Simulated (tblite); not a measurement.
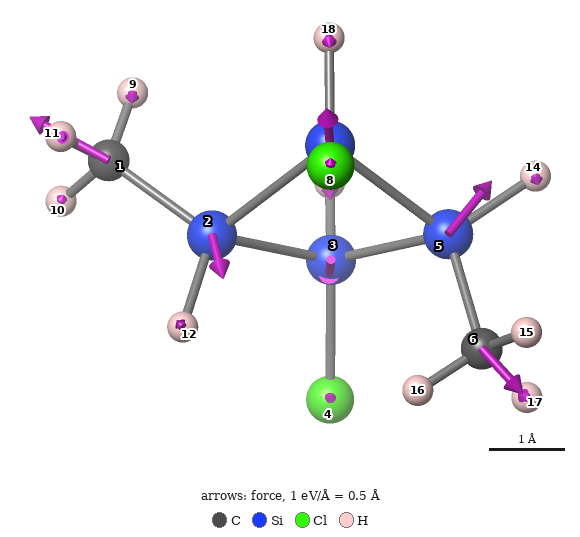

Starting geometry of C2H10Cl2Si4 with the computed forces as purple arrows. Style: ball-and-stick. Shown from a free direction.

These are results of GFN2-xTB geometry optimisation, gas phase (tblite 0.8.0), not measurements. 

Question: What follows when this structure is relaxed?

Answer: It isn't relaxed: the largest force vector, on a C atom, is 2.52 eV/Å. The final displacements have little in common with the starting forces (cosine between the two patterns 0.03). The largest moves after the best rigid fit, 1.39 Å, are those of H atoms. By element the largest moves are H 1.39 Å, Cl 1.29 Å, C 0.75 Å, Si 0.67 Å. Near-neighbour distances that change, for instance: Si–Si 2.269 → 2.383 Å, C–Si 1.813 → 1.906 Å, C–Si 1.833 → 1.905 Å, H–Si 1.502 → 1.469 Å. Among the angles between lasting bonds that change: Cl–Si–H 111.1° → 101.6°, C–Si–H 114.4° → 105.0°, Si–Si–H 113.1° → 121.1°. Among other motions, torsion angles change about Si–Si by about 40°, Si–Si by about 40°, Si–Si by about 35°. After 117 geometry steps the energy has fallen by 68.9 kJ/mol. The run took 3.1 s on 1 thread of Arm Neoverse N1, on a shared host.
